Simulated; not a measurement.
# Monolayer GePbCl2 (chair type, a generated structure): what a tunnelling microscope would see

The task: relax monolayer GePbCl2 (chair type, a generated structure) and compute the vacuum tail of its states by energy, as an STM tip samples it.

Program: an electronic-structure code. Level of theory: DFT PBE+D3(BJ), scalar-relativistic, plane waves, PAW. These are calculated values, not measurements.

**1. The starting structure**

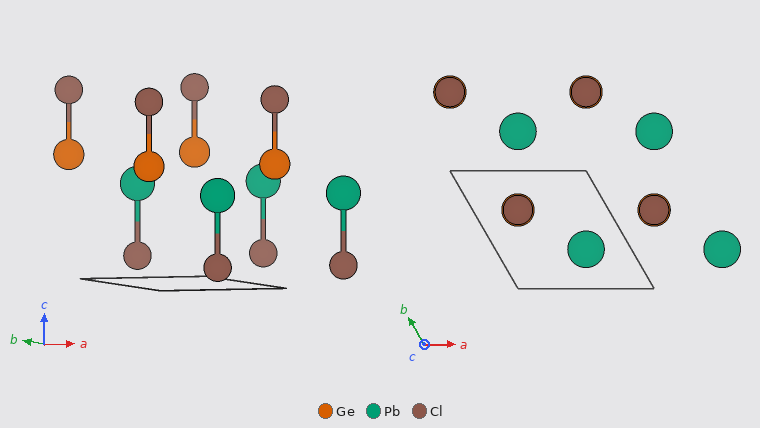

Start, viewed from the side (left, normal up) and from above (right); germanium orange, lead teal, chlorine brown; 2×2 surface cells, with atoms on the cell's edges repeated; the outline under the slab is one cell, and the vacuum is left out.

Structure file:

```
CELL_PARAMETERS angstrom
4.34378 0.00000 0.00000
-2.17189 3.76182 0.00000
0.00000 0.00000 25.58667
ATOMIC_POSITIONS crystal
Ge 0.33333 0.66667 0.52241
Pb 0.66667 0.33333 0.48775
Cl 0.33333 0.66667 0.60917
Cl 0.66667 0.33333 0.39083
```

Free-standing sheet.

**2. Relaxing the sheet and its cell in the plane**

input.yaml reads:

```yaml
crystal:
  lattice:
    - [4.34378, 0.0, 0.0]
    - [-2.17189, 3.76182383, 0.0]
    - [0.0, 0.0, 25.5866666357]
  atoms:
    - { symbol: Ge, position: [0.33333333, 0.66666667, 0.5224075054] }
    - { symbol: Pb, position: [0.66666667, 0.33333333, 0.4877540399] }
    - { symbol: Cl, position: [0.33333333, 0.66666667, 0.609171443] }
    - { symbol: Cl, position: [0.66666667, 0.33333333, 0.390828557] }
basis:
  ecutwfc: 420.0
  fft_grid_basis: typed
kpoints:
  mp_grid: { grid: [9, 9, 1] }
hamiltonian:
  xc: pbe
  dispersion: d3bj
scf:
  occupations: { method: gaussian, width: 0.05 }
output:
  forces: true
  eigenvalues: true
  stress: true
efield:
  axis: 3
  dipole_correction: true
  ramp_width: 0.04
relax:
  adjacent_minimum: "off"
  f_tol: 0.02
  max_steps: 60
  cell: { fix: [c, alpha, beta], stress_tol: 0.05 }
```

On the command line:

```console
$ dft run input.yaml --threads 1 --pin off --max-ram 2211MiB --backend cpu --events-out ev --progress --plain --runs-dir out
```

What it wrote, shortened:

```text
Warning: RAYON_NUM_THREADS=1 ignored (pool sized by the plan → 1); use --threads N
[...]
Pseudopotentials: kind: paw
Pseudopotential: Ge, paw, valence charge 14, recommended cutoff 420 eV (normal), Ge.paw
Pseudopotential: Pb, paw, valence charge 14, recommended cutoff 420 eV (normal), Pb.paw
Pseudopotential: Cl, paw, valence charge 7, recommended cutoff 420 eV (normal), Cl.paw
Functional definition: PBE
[...]
Crystal: 4 atoms, lattice volume = 418.100 Å³
Basis set: ecut = 420 eV, 8203 PW (Γ), exchange–correlation on 60×60×360 points (8 copies of the dense FFT grid, shifted against one another)
Bands: 26, of which v1, the nominal top of the filled ones, is band 21 counted from 1 (20 counted from 0)
Symmetry: 6 space group operations
Space group: P3m1 (ITA 156), of the structure as read, at distance tolerance 7.5e-5 Å
k-points: 12 of 81 (time reversal used)
[...]
SCF iter   1: F=—  HF=-18362.373191 eV  |F-HF|=—  |Δ(HF+E_count)|=         —  Δρ=1.81e-3  dr2=7.53e-2  ethr=1.77e-3  p=0.110 e·Å  D=4.74e-2 V/Å  ΔV_dip=-1.21 eV  dr2_dipole=6.62e-3  V_vac-E_F(+/−)=5.68/6.90 eV  ⟨swp⟩=12.0  Hψ=2112  notcnv=0
[...]
relax step   1: F+E_penalty+E_count = -18362.36030177 eV  Δ(F+E_penalty+E_count) = +0.000e0 eV  max|allowed force component| = 5.094e-1 eV/Å  Δτ_max = 0.0000 Å  P = +0.544 GPa  Ω = 418.100 Å³  fix = [c, alpha, beta]  reactions: c -0.921 GPa  (8 SCF iters, dr2 threshold 1.00e-7 eV, accepted)
[...]
Fermi energy:    -3.727855 eV
Dipole field:    D = 0.039804 V/Å  (p = 0.109598 e·Å, saw-weighted, corrected)
Work function:   Φ+ = 5.8532 eV   Φ− = 6.8717 eV
Levels:          The Fermi level and band energies are counted from a zero that moves with the ramp; work functions are not
[...]
--- Forces (eV/Å), atoms counted from 1 ---
  atom   1  Ge     0.00000000    -0.00000000    -0.00992622
  atom   2  Pb     0.00000000     0.00000000     0.00429485
  atom   3  Cl     0.00000000    -0.00000000     0.01473907
  atom   4  Cl     0.00000000     0.00000000    -0.00910337
[...]
--- Stress (GPa, compression-positive) ---
        0.023188       0.000000       0.000000
        0.000000       0.023188      -0.000000
        0.000000      -0.000000       0.018083
  P = ⅓ Tr σ = 0.0215 GPa (0.215 kbar)
--- Band table (eV; the first three rows and the last of 12) ---
[... band rows left out ...]
[...]
--- Relaxed structure (5 steps of the walk, 5 accepted, 1 SCFs on fresh bases) ---
  F+E_penalty+E_count = -18362.66461740 eV   max|allowed force component| = 1.474e-2 eV/Å   (the final SCF, on the basis selected at the relaxed cell)
  cell:  # Å, volume = 498.2401 Å³
    - [4.741843114790964, 1.1933752747182131e-33, -9.176255494262521e-128]
    - [-2.370921557395482, 4.106556598169305, 6.274905927002586e-127]
    - [-5.405195250389268e-127, 3.955911902457459e-126, 25.5866666357]
  atoms:
    - { symbol: Ge, position: [0.33333333333333337, 0.6666666666666666, 0.5175379485258954] }
    - { symbol: Pb, position: [0.6666666666666666, 0.3333333333333333, 0.4924231937028772] }
    - { symbol: Cl, position: [0.33333333333333337, 0.6666666666666666, 0.60360630147223] }
    - { symbol: Cl, position: [0.6666666666666666, 0.3333333333333333, 0.3965941015989972] }
```

Run time: 82 s. Hardware: 1 thread of Arm Neoverse V2, shared host; peak memory 0.61 GiB.

Step by step:

| step | energy from step 1 (eV/cell) | largest force component (eV/Å) |
| --- | --- | --- |
| 1 | 0.0000 | 0.5094 |
| 2 | -0.2328 | 0.4615 |
| 3 | -0.2346 | 0.6630 |
| 4 | -0.2978 | 0.1729 |
| 5 | -0.2996 | 0.0153 |
| 6 | -0.3043 | 0.0147 |

Step 1 is the start. Step 6 repeats the geometry before it on a plane-wave basis chosen anew for that cell, so its energy need not be comparable with the rows above.

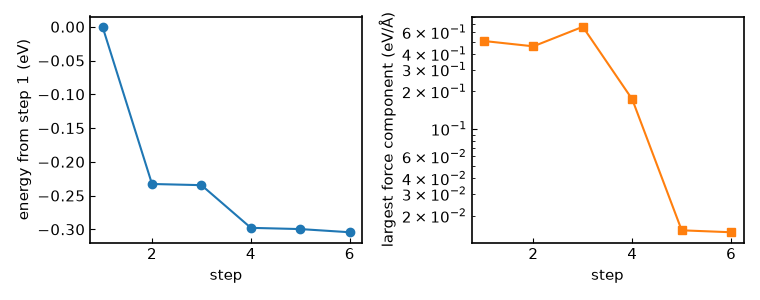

Energy and largest force along the relaxation.

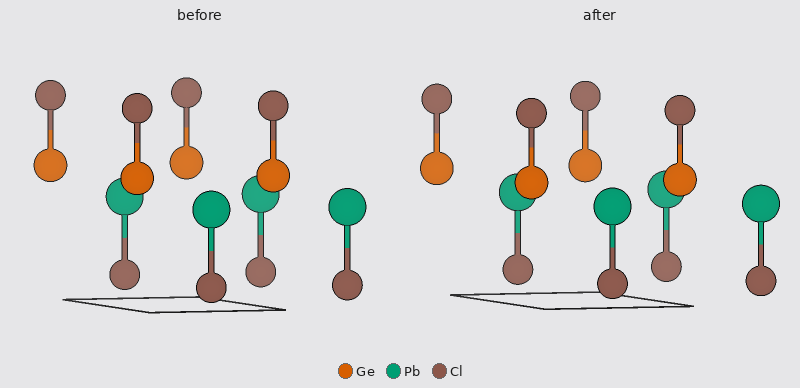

The structure before (left) and after (right) the relaxation, drawn at the same scale.

|  | before | after | change |
| --- | --- | --- | --- |
| a (Å) | 4.344 | 4.742 | +9.2 % |
| b (Å) | 4.344 | 4.742 | +9.2 % |
| γ (°) | 120.00 | 120.00 | +0.0 % |
| thickness between outer atoms (Å) | 5.587 | 5.297 | -5.2 % |

The cell repeats along c, and a dipole correction in the vacuum removes the field between the copies.

Read from this run: work function 5.85 eV (top face), 6.87 eV (bottom face); dipole along +c 0.110 e·Å per cell.

**3. The cell for the images**

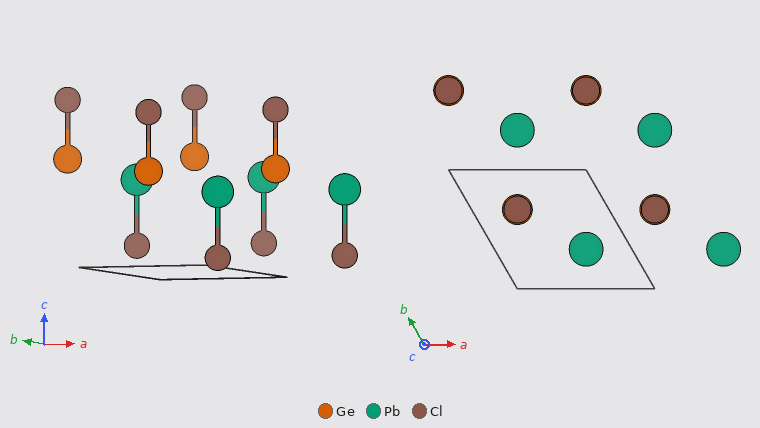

Clean surface before relaxation, seen from the side (left, normal up) and from above (right); germanium orange, lead teal, chlorine brown. 2×2 surface cells are drawn, with atoms on the cell's edges repeated; the outline under the slab is one cell, and the vacuum is left out.

**4. Relaxing the atoms**

input.yaml reads:

```yaml
crystal:
  lattice:
    - [4.7418431148, 0.0, 0.0]
    - [-2.3709215574, 4.1065565982, 0.0]
    - [0.0, 0.0, 25.2967521477]
  atoms:
    - { symbol: Ge, position: [0.3333333333, 0.6666666667, 0.517637593] }
    - { symbol: Pb, position: [0.6666666667, 0.3333333333, 0.4922350095] }
    - { symbol: Cl, position: [0.3333333333, 0.6666666667, 0.6046923359] }
    - { symbol: Cl, position: [0.6666666667, 0.3333333333, 0.3953076641] }
basis:
  ecutwfc: 420.0
  fft_grid_basis: typed
kpoints:
  mp_grid: { grid: [6, 6, 1] }
hamiltonian:
  xc: pbe
  dispersion: d3bj
scf:
  occupations: { method: gaussian, width: 0.05 }
output:
  forces: true
  eigenvalues: true
efield:
  axis: 3
  dipole_correction: true
  ramp_width: 0.04
relax:
  adjacent_minimum: "off"
  f_tol: 0.04
  max_steps: 40
```

On the command line:

```console
$ dft run input.yaml --threads 1 --pin off --max-ram 2211MiB --backend cpu --events-out ev --progress --plain --runs-dir out
```

What it wrote, shortened:

```text
Warning: RAYON_NUM_THREADS=1 ignored (pool sized by the plan → 1); use --threads N
[...]
[... 5 set-up lines as earlier in the session ...]
[...]
Crystal: 4 atoms, lattice volume = 492.595 Å³
Basis set: ecut = 420 eV, 9535 PW (Γ), exchange–correlation on 64×64×360 points (8 copies of the dense FFT grid, shifted against one another)
Bands: 26, of which v1, the nominal top of the filled ones, is band 21 counted from 1 (20 counted from 0)
[... 1 set-up line as earlier in the session ...]
Space group: P3m1 (ITA 156), of the structure as read, at distance tolerance 7.9e-5 Å
k-points: 7 of 36 (time reversal used)
[...]
Work function:   Φ+ = 5.8515 eV   Φ− = 6.8670 eV
Levels:          The Fermi level and band energies are counted from a zero that moves with the ramp; work functions are not
[...]
--- Forces (eV/Å), atoms counted from 1 ---
  atom   1  Ge    -0.00000000     0.00000000    -0.01703706
  atom   2  Pb     0.00000000    -0.00000000     0.01202154
  atom   3  Cl     0.00000000     0.00000000     0.01607445
  atom   4  Cl     0.00000000    -0.00000000    -0.01121259
[...]
--- Band table (eV; the first three rows and the last of 7) ---
[... band rows left out ...]
[...]
--- Relaxed structure (2 steps of the walk, 2 accepted, 0 SCFs on fresh bases) ---
  F+E_penalty+E_count = -18362.65783753 eV   max|allowed force component| = 1.700e-2 eV/Å
  atoms:
    - { symbol: Ge, position: [0.3333333333333332, 0.6666666666666666, 0.517637593] }
    - { symbol: Pb, position: [0.6666666666666666, 0.3333333333333333, 0.4922350095] }
    - { symbol: Cl, position: [0.3333333333333332, 0.6666666666666666, 0.6046923358999999] }
    - { symbol: Cl, position: [0.6666666666666666, 0.3333333333333333, 0.39530766409999996] }
```

Wall time 14 s (1 thread of Arm Neoverse V2, shared host); peak memory 0.55 GiB.

The steps of the relaxation:

| step | E - E(step 1) (eV/cell) | largest force component (eV/Å) |
| --- | --- | --- |
| 1 | 0.0000 | 0.0166 |
| 2 | 0.0000 | 0.0170 |

Step 1 is the start.

Read from this run: work function 5.85 eV (top face), 6.87 eV (bottom face); dipole along +c 0.109 e·Å per cell.

(Continued in part 2 of 2.)
